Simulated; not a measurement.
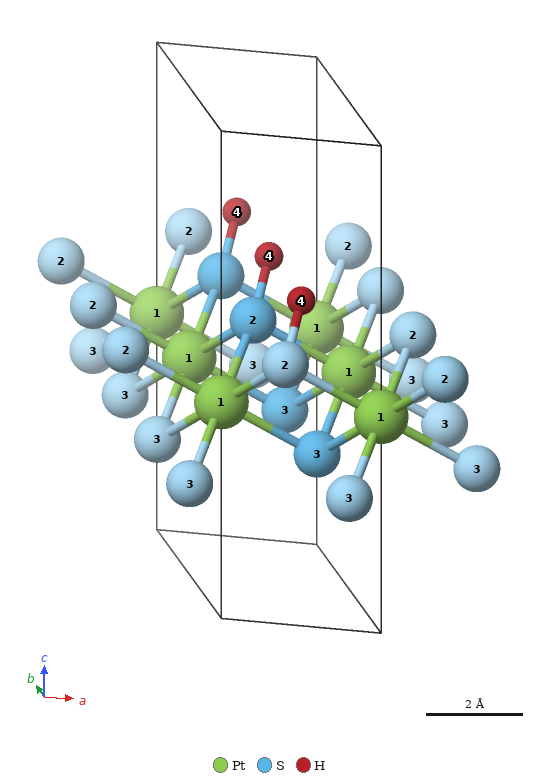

*The starting structure (ball-and-stick view of the 1 × 2 repeat of the cell, with the vacuum cut short, seen slightly off an axis; neighbours outside the cell are drawn fainter; atoms are numbered from 1 in the order of the input). An atom can appear more than once, as a periodic image.*

**PtHS2: geometry relaxation (part 1 of 3)**

System: PtHS2 (slab, 4 atoms in the cell).
Method: DFT PBE+D3(BJ), scalar-relativistic, plane waves, PAW, PAW set soft_1, spin-polarised.

The input holds or restrains some coordinates. Forces given for the steps count only the free coordinates. Figures and captions count atoms from 1; the log counts them from 0 in places.

**Input**
```yaml
crystal:
  lattice:
    - [3.5413053603, 0.0, 0.0]
    - [-1.7706526802, 3.0668604046, 0.0]
    - [0.0, 0.0, 17.9838776832]
  atoms:
    - { symbol: Pt, position: [0.0, 0.0, 0.2914798985] }
    - { symbol: S, position: [0.3333333333, 0.6666666667, 0.3605383554] }
    - { symbol: S, position: [0.6666666667, 0.3333333333, 0.2224214416] }
    - { symbol: H, position: [0.5, 1.0, 0.4229065379], spin: 1.0 }
basis:
  ecutwfc: 420
kpoints:
  mp_grid: { grid: [9, 9, 1] }
hamiltonian:
  xc: pbe
  pseudopotentials: { kind: paw, paw: { folder: soft_1 } }
  dispersion: d3bj
scf:
  occupations: { method: gaussian, width: 0.05 }
output:
  forces: true
  eigenvalues: true
  populations: true
  write_density: true
  write_potential: true
  elf: true
  volumetric_format: npy
magnetization:
  spin_polarized: true
relax:
  adjacent_minimum: "off"
  f_tol: 0.025
  max_steps: 16
  constraints: [{ sites: [0, 1, 2] }, { sites: [3], fix: xy }]
efield:
  axis: 3
  dipole_correction: true
  ramp_width: 0.04
```

Hardware: 1 thread of Arm Neoverse V1, 24 GiB of memory available, shared host.

Launched with:
```bash
dft run input.yaml --threads 1 --pin off --max-ram 3072MiB --backend cpu --events-out ev --progress --plain --runs-dir out
```

**Output**
```
Engine: dft, aarch64-unknown-linux-gnu
Pseudopotentials: kind: paw
Pseudopotential: Pt, paw, valence charge 18, recommended cutoff 420 eV (normal), [file]
Pseudopotential: S, paw, valence charge 6, recommended cutoff 420 eV (normal), [file]
Pseudopotential: H, paw, valence charge 1, recommended cutoff 420 eV (normal), [file]
Functional definition: PBE
  parameter kappa = 0.804
  parameter beta = 0.06672455060314922
  exchange = pbe_x(kappa = kappa, mu = beta*pi^2/3)
  correlation = pbe_c(beta = beta)
Crystal: 4 atoms, lattice volume = 195.317 Å³
Basis set: ecut = 420 eV, 3775 PW (Γ), exchange–correlation on 48×48×250 points (8 copies of the dense FFT grid, shifted against one another)
Bands: 20, of which v1, the nominal top of the filled ones, is band 16 counted from 1 (15 counted from 0)
Symmetry: 2 space group operations
k-points: 25 of 81 (time reversal used)
Non-local potential: Pt, projectors of the file, l = 0: 3, l = 1: 2, l = 2: 2, l = 3: 1
Non-local potential: S, projectors of the file, l = 0: 2, l = 1: 2, l = 2: 1
Non-local potential: H, projectors of the file, l = 0: 2, l = 1: 1
PAW form: soft (Blöchl's): semilocal exchange-correlation on the pseudo side does not see the compensation charge
PAW one-centre angular grid: Pt, 590 points (default); XC on 64 Gauss nodes
PAW one-centre angular grid: S, 110 points (default); XC on 64 Gauss nodes
PAW one-centre angular grid: H, 110 points (default); XC on 64 Gauss nodes
Initial density: superposition of atomic densities (neutral atoms: chi_scale 0, normalization atom)
Starting moments: Σ|m| = 1 μB on 1 of 4 sites
Initial wavefunctions: pseudopotential atomic-orbital guess
Functional: x = pbe(κ = 0.804, μ = 0.2195149727645171), c = pbe(β = 0.06672455060314922)
SCF iter   1: F=—  HF=-14345.955769 eV  |F-HF|=—  |Δ(HF+E_count)|=         —  Δρ=2.97e-2 (↑2.29e-2 ↓2.97e-2)  dr2=5.84e0  dr2_m=1.58e-1  M=0.803 μB ∫|m|=0.878 μB  β_m=0.30  ethr=3.10e-3  p=0.000 e·Å  D=5.28e-6 V/Å  ΔV_dip=-0.00 eV  dr2_dipole=5.07e-2  V_vac-E_F(+/−)=4.44/4.44 eV  ⟨swp⟩=10.5  Hψ=7269  notcnv=0
efield: sawtooth ramp at fractional position 0.8027 (placed from the atoms, in the widest stretch of the axis that holds none; the zero of the levels goes with the place), width 0.0400; the density the first Hamiltonian is built on has a dipole p = 0.000 e·Å; the dipole correction subtracts the counter field D = 5.28e-6 V/Å, which shifts the + side's vacuum level by -0.00 eV against the − side's; the planar-averaged density in the ramp window peaks in size at 6.2e-6 e/Å³
preconditioner: auto → LDOS  [metal: Δε(μ)=0.002 eV  Ē_g=9.455 eV  σ=0.050 eV  W_gap=0.02  n_scr=10 (ndim 8)  ℏωp=12.7 eV  f_vac=0.641  D(μ)=2.36/eV (n_scr^D=8)]
spin=Collinear: LDOS preconditioning applied to the charge; magnetization (m = ρ↑ − ρ↓) channel mixes plain (no charge-response kernel on spin).
SCF iter   2: F=—  HF=-14345.615998 eV  |F-HF|=—  |Δ(HF+E_count)|=   3.40e-1  Δρ=2.17e-2 (↑1.55e-2 ↓2.17e-2)  dr2=2.87e0  dr2_m=1.04e-1  M=0.753 μB ∫|m|=0.819 μB  β_m=0.30  ethr=3.10e-3  p=0.021 e·Å  D=1.98e-2 V/Å  ΔV_dip=-0.36 eV  dr2_dipole=1.48e-2  V_vac-E_F(+/−)=4.29/4.64 eV  ⟨swp⟩=2.9  Hψ=2063  notcnv=0  defer=13  κ⁻¹=1.0e0(r=1)
SCF iter   3: F=—  HF=-14345.323674 eV  |F-HF|=—  |Δ(HF+E_count)|=   2.92e-1  Δρ=1.19e-2 (↑8.03e-3 ↓1.19e-2)  dr2=4.95e-1  dr2_m=6.84e-2  M=0.610 μB ∫|m|=0.678 μB  β_m=0.30  ethr=3.10e-3  p=0.063 e·Å  D=5.81e-2 V/Å  ΔV_dip=-1.04 eV  dr2_dipole=1.38e-3  V_vac-E_F(+/−)=3.86/4.91 eV  ⟨swp⟩=3.0  Hψ=2426  notcnv=0  defer=13  κ⁻¹=1.1e-2(r=2)
SCF iter   4: F=—  HF=-14345.329604 eV  |F-HF|=—  |Δ(HF+E_count)|=   5.93e-3  Δρ=7.57e-3 (↑5.66e-3 ↓7.57e-3)  dr2=1.69e-1  dr2_m=5.15e-2  M=0.436 μB ∫|m|=0.507 μB  β_m=0.30  ethr=1.60e-3  p=0.087 e·Å  D=8.08e-2 V/Å  ΔV_dip=-1.45 eV  dr2_dipole=1.99e-2  V_vac-E_F(+/−)=3.64/5.10 eV  ⟨swp⟩=2.5  Hψ=1637  notcnv=0  defer=15  κ⁻¹=2.8e-3(r=3)
SCF iter   5: F=—  HF=-14345.385929 eV  |F-HF|=—  |Δ(HF+E_count)|=   5.63e-2  Δρ=6.71e-3 (↑4.96e-3 ↓6.71e-3)  dr2=1.60e-1  dr2_m=4.12e-2  M=0.290 μB ∫|m|=0.363 μB  β_m=0.30  ethr=5.46e-4  p=0.089 e·Å  D=8.27e-2 V/Å  ΔV_dip=-1.49 eV  dr2_dipole=2.43e-2  V_vac-E_F(+/−)=3.64/5.13 eV  ⟨swp⟩=1.6  Hψ=1109  notcnv=0  defer=15  κ⁻¹=2.3e-4(r=4)
SCF iter   6: F=—  HF=-14345.421082 eV  |F-HF|=—  |Δ(HF+E_count)|=   3.52e-2  Δρ=5.17e-3 (↑4.08e-3 ↓5.17e-3)  dr2=7.47e-2  dr2_m=3.21e-2  M=0.189 μB ∫|m|=0.260 μB  β_m=0.30  ethr=5.16e-4  p=0.085 e·Å  D=7.87e-2 V/Å  ΔV_dip=-1.41 eV  dr2_dipole=1.12e-2  V_vac-E_F(+/−)=3.74/5.15 eV  ⟨swp⟩=2.5  Hψ=1192  notcnv=0  defer=15  κ⁻¹=1.2e-4(r=5)
SCF iter   7: F=—  HF=-14345.438504 eV  |F-HF|=—  |Δ(HF+E_count)|=   1.74e-2  Δρ=3.92e-3 (↑3.76e-3 ↓3.92e-3)  dr2=2.33e-2  dr2_m=2.34e-2  M=0.130 μB ∫|m|=0.196 μB  β_m=0.30  ethr=2.41e-4  p=0.084 e·Å  D=7.77e-2 V/Å  ΔV_dip=-1.40 eV  dr2_dipole=5.34e-3  V_vac-E_F(+/−)=3.80/5.20 eV  ⟨swp⟩=2.4  Hψ=1393  notcnv=0  defer=15  κ⁻¹=9.3e-5(r=6)
SCF iter   8: F=—  HF=-14345.456791 eV  |F-HF|=—  |Δ(HF+E_count)|=   1.83e-2  Δρ=3.15e-3 (↑3.15e-3 ↓2.94e-3)  dr2=7.59e-3  dr2_m=1.50e-2  M=0.113 μB ∫|m|=0.166 μB  β_m=0.30  ethr=7.52e-5  p=0.076 e·Å  D=7.01e-2 V/Å  ΔV_dip=-1.26 eV  dr2_dipole=1.20e-3  V_vac-E_F(+/−)=3.93/5.19 eV  ⟨swp⟩=3.0  Hψ=1653  notcnv=0  defer=15  κ⁻¹=3.9e-5(r=7)
SCF iter   9: F=—  HF=-14345.468313 eV  |F-HF|=—  |Δ(HF+E_count)|=   1.15e-2  Δρ=2.36e-3 (↑2.29e-3 ↓2.36e-3)  dr2=2.24e-3  dr2_m=9.14e-3  M=0.109 μB ∫|m|=0.150 μB  β_m=0.51  ethr=2.45e-5  p=0.070 e·Å  D=6.50e-2 V/Å  ΔV_dip=-1.17 eV  dr2_dipole=2.10e-5  V_vac-E_F(+/−)=3.98/5.15 eV  ⟨swp⟩=3.0  Hψ=1766  notcnv=0  defer=13
Mixer restart at iter 9: flushing history
spin-set hold released at iteration 9 (site moments contracting): the magnetisation degrees of freedom join the quasi-Newton model from the next iteration; the mixer history was flushed
SCF iter  10: F=—  HF=-14345.478224 eV  |F-HF|=—  |Δ(HF+E_count)|=   9.91e-3  Δρ=1.57e-3 (↑1.49e-3 ↓1.57e-3)  dr2=1.31e-3  dr2_m=3.88e-3  M=0.097 μB ∫|m|=0.125 μB  β_m=0.58  ethr=7.24e-6  p=0.070 e·Å  D=6.50e-2 V/Å  ΔV_dip=-1.17 eV  dr2_dipole=2.85e-5  V_vac-E_F(+/−)=3.96/5.13 eV  ⟨swp⟩=2.0  Hψ=1606  notcnv=0  defer=13
density mixer auto → msr1: a metal under ldos (density of states about μ 0.80 of a free-electron gas's, 10 screened modes)
SCF iter  11: F=—  HF=-14345.486630 eV  |F-HF|=—  |Δ(HF+E_count)|=   8.41e-3  Δρ=3.16e-4 (↑3.16e-4 ↓2.86e-4)  dr2=9.57e-5  dr2_m=1.40e-4  M=0.042 μB ∫|m|=0.049 μB  β_m=0.69  ethr=4.22e-6  p=0.070 e·Å  D=6.49e-2 V/Å  ΔV_dip=-1.17 eV  dr2_dipole=2.63e-7  V_vac-E_F(+/−)=3.95/5.12 eV  ⟨swp⟩=3.1  Hψ=2277  notcnv=0  defer=13
SCF iter  12: F=—  HF=-14345.487022 eV  |F-HF|=—  |Δ(HF+E_count)|=   3.92e-4  Δρ=1.81e-4 (↑1.81e-4 ↓1.53e-4)  dr2=1.97e-5  dr2_m=4.71e-5  M=0.024 μB ∫|m|=0.027 μB  β_m=0.84  ethr=3.09e-7  p=0.070 e·Å  D=6.50e-2 V/Å  ΔV_dip=-1.17 eV  dr2_dipole=1.25e-8  V_vac-E_F(+/−)=3.95/5.12 eV  ⟨swp⟩=3.5  Hψ=2371  notcnv=0  defer=13
SCF iter  13: F=—  HF=-14345.487128 eV  |F-HF|=—  |Δ(HF+E_count)|=   1.06e-4  Δρ=7.43e-5 (↑6.69e-5 ↓7.43e-5)  dr2=9.52e-6  dr2_m=7.59e-6  M=0.010 μB ∫|m|=0.011 μB  β_m=0.84  ethr=5.04e-8  p=0.070 e·Å  D=6.50e-2 V/Å  ΔV_dip=-1.17 eV  dr2_dipole=4.70e-7  V_vac-E_F(+/−)=3.95/5.12 eV  ⟨swp⟩=20.9  Hψ=11176  notcnv=0
SCF iter  14: F=—  HF=-14345.487136 eV  |F-HF|=—  |Δ(HF+E_count)|=   7.94e-6  Δρ=4.46e-5 (↑4.46e-5 ↓4.22e-5)  dr2=3.75e-7  dr2_m=3.31e-6  M=0.007 μB ∫|m|=0.008 μB  β_m=0.92  ethr=3.07e-8  p=0.070 e·Å  D=6.51e-2 V/Å  ΔV_dip=-1.17 eV  dr2_dipole=1.98e-8  V_vac-E_F(+/−)=3.95/5.12 eV  ⟨swp⟩=16.3  Hψ=9625  notcnv=0
SCF iter  15: F=—  HF=-14345.487142 eV  |F-HF|=—  |Δ(HF+E_count)|=   6.07e-6  Δρ=1.93e-5 (↑1.73e-5 ↓1.93e-5)  dr2=2.42e-7  dr2_m=5.62e-7  M=0.003 μB ∫|m|=0.003 μB  β_m=0.93  ethr=1.21e-9  p=0.070 e·Å  D=6.51e-2 V/Å  ΔV_dip=-1.17 eV  dr2_dipole=2.42e-8  V_vac-E_F(+/−)=3.95/5.12 eV  ⟨swp⟩=14.2  Hψ=9245  notcnv=0
SCF iter  16: F=—  HF=-14345.487143 eV  |F-HF|=—  |Δ(HF+E_count)|=   9.82e-7  Δρ=8.78e-6 (↑7.66e-6 ↓8.78e-6)  dr2=5.72e-8  dr2_m=1.15e-7  M=0.001 μB ∫|m|=0.001 μB  β_m=0.96  ethr=7.81e-10  p=0.070 e·Å  D=6.51e-2 V/Å  ΔV_dip=-1.17 eV  dr2_dipole=8.47e-10  V_vac-E_F(+/−)=3.95/5.12 eV  ⟨swp⟩=13.3  Hψ=8575  notcnv=0
SCF iter  17: F=-14345.487143 eV  HF=-14345.487143 eV  |F-HF|=2.91e-8  |Δ(HF+E_count)|=   2.42e-7  Δρ=1.28e-6 (↑1.03e-6 ↓1.28e-6)  dr2=1.30e-8  dr2_m=5.70e-10  M=0.000 μB ∫|m|=0.000 μB  ethr=1.85e-10  p=0.070 e·Å  D=6.51e-2 V/Å  ΔV_dip=-1.17 eV  dr2_dipole=1.23e-10  V_vac-E_F(+/−)=3.95/5.12 eV  ⟨swp⟩=11.5  Hψ=8044  notcnv=0
WARN: the starting moments were not kept: the SCF closed with an absolute magnetisation of 7.6e-5 μB, where they sum to 1 μB in size (1 site). That is at most 0.1 of that sum. Measured as dr2_m measures the in/out step, that magnetisation stands 8.3e-10 eV from none, at or under the dr2_threshold of 1.6e-5 eV: it is no larger than a step whose dr2_m would equal this threshold. The system may hold no moment; this SCF shows only that its start led to no more than that. To try another start: raise the starting moments (crystal.atoms[].spin, magnetization.per_species, magnetization.initial_magnetization, or on a non-collinear deck that types none of these the spinor_matrix: blocks that start its atoms; where the total moment is fixed, keep their sum and leave initial_magnetization as it is; typed ones take the place of any that the run laid by itself, positive ones on a crystal's lanthanoids without a Hubbard term where scf.initial_density.shell_occupations: [] is typed) or, if the notice of its spin-set hold's release reads "site moments contracting" or "site moments show no strong build", lengthen the hold (scf.mixing.spin_hold: { on: { confirm: 4 } }). Each may lead to a state that holds a moment. A second SCF, from the converged charge density, with the starting moments and any scf.initial_density.shell_occupations laid on it anew, would have followed, and was not run: the deck does not ask for one (magnetization.retry_lost_moments is false, the default). To let it run, set magnetization.retry_lost_moments: true and run the deck again, where that key's refused combinations let it; where memory then withholds it, that run's warning says so.
SCF 1 converged in 17 iterations: F = -14345.487143 eV  dr2 = 1.30e-8
  greatest PAW one-centre occupation: 1.000 electrons in one spin orbital (limit 2), on the Pt atom at site 0 (counted from 0), in its partial waves of l = 0
relax step   1: F+E_penalty+E_count = -14345.48714302 eV  Δ(F+E_penalty+E_count) = +0.000e0 eV  max|allowed force component| = 7.063e-1 eV/Å  Δτ_max = 0.0000 Å  (17 SCF iters, dr2 threshold 1.56e-5 eV, accepted)
Initial density: handed on by an earlier stage of this run
Starting moments: Σ|m| = 1 μB on 1 of 4 sites; this step starts from the density that it was given
Initial wavefunctions: those handed on with the density
iter 1 solved again at ethr=1.60e-5 eV; its pass at ethr=3.10e-3 eV (dr2=4.96e-3 eV) is discarded
```
